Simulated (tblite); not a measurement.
# C$_{5}$H$_{12}$Ge: frequency calculation

The run: frequency calculation of C$_{5}$H$_{12}$Ge. Method and program: GFN2-xTB harmonic vibrations, gas phase (tblite 0.8.0).

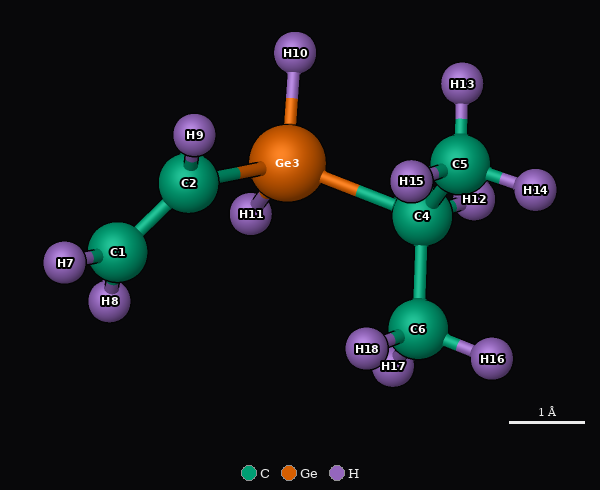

The structure as given in the input (ball-and-stick view, seen at a tilt; atoms are numbered from 1 in the order of the input). Sticks mark near contacts. Bond lengths as drawn: C–C 1.32 to 1.52 Å, C–Ge 1.95 to 2.00 Å, C–H 1.08 to 1.09 Å and Ge–H 1.51 Å.

**Input file**
```
{"job": {"kind": "ir", "xc": "GFN2-xTB", "basis": "xTB"}, "charge": 0, "multiplicity": 1}
C      2.547033     1.012355     0.933541
C      1.742761    -0.035361     1.003064
Ge     0.905962    -0.876737    -0.547325
C     -1.038586    -0.419448    -0.688259
C     -1.788696    -0.866685     0.559556
C     -1.218293     1.073435    -0.927103
H      2.983486     1.474268     1.807283
H      2.807784     1.454300    -0.015666
H      1.504122    -0.452061     1.974036
H      1.068563    -2.374752    -0.441289
H      1.640453    -0.441911    -1.790437
H     -1.445565    -0.960362    -1.548279
H     -1.648440    -1.933262     0.731668
H     -2.856445    -0.672599     0.460222
H     -1.426991    -0.327073     1.434004
H     -2.273464     1.325298    -1.030168
H     -0.700575     1.383254    -1.834031
H     -0.811868     1.643658    -0.092474
```

The first line tells a small driver script what to run in tblite; the rest is the geometry in Å.

Machine: 1 CPU thread, shared host.

Run as:
```bash
OMP_NUM_THREADS=1 python <driver script> task.json out
```

**The program's output**
```
mode    cm-1     km/mol
  1      38.2      0.02
  2      41.8      0.05
  3     112.4      0.72
  4     205.8      0.17
  5     222.9      0.04
  6     235.6      0.60
  7     246.5      0.62
  8     272.4      3.12
  9     390.5      1.06
 10     430.1     60.15
 11     482.9     29.76
 12     524.9      8.98
 13     565.1     30.96
 14     651.8      5.43
 15     687.2    349.00
 16     822.9    201.17
 17     914.5     22.54
 18     929.5      1.91
 19     939.8      3.32
 20     989.7      2.33
 21     995.0      7.42
 22    1027.9     17.60
 23    1029.3     10.15
 24    1137.0      0.53
 25    1169.0      2.80
 26    1245.8     17.32
 27    1252.2      3.49
 28    1303.6      0.15
 29    1404.7      1.03
 30    1408.9      3.11
 31    1420.2      0.95
 32    1491.5      0.10
 33    1501.4      2.06
 34    1502.1      3.33
 35    1508.2      3.00
 36    1657.4      4.92
 37    1906.0    337.81
 38    1981.3    548.20
 39    2916.6     51.02
 40    2997.7      1.98
 41    3001.3     80.00
 42    3001.9     56.66
 43    3006.3     55.77
 44    3011.8     28.22
 45    3013.3     27.20
 46    3020.1     54.52
 47    3061.0     43.44
 48    3087.2     46.42
```

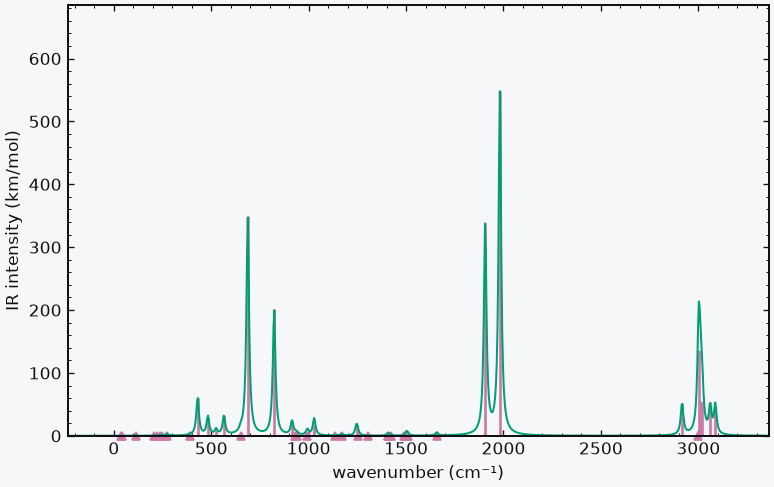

Harmonic infrared spectrum, unscaled: sticks (degenerate modes added up, dark ones marked on the axis) with a Lorentzian envelope of 16 cm⁻¹ full width, scaled to the tallest stick. 48 modes from 38 to 3087 cm⁻¹, none imaginary. The strongest line is at 1981 cm⁻¹ (548 km/mol).

**Summary**

- outcome: converged
- total energy: −508.6019 eV
- zero-point energy: 92.5840 kcal/mol
- wall time: 2 s
- peak memory: 0.18 GiB

Hardware: one thread of Intel Xeon at 2.5 GHz. The machine was shared with other jobs.
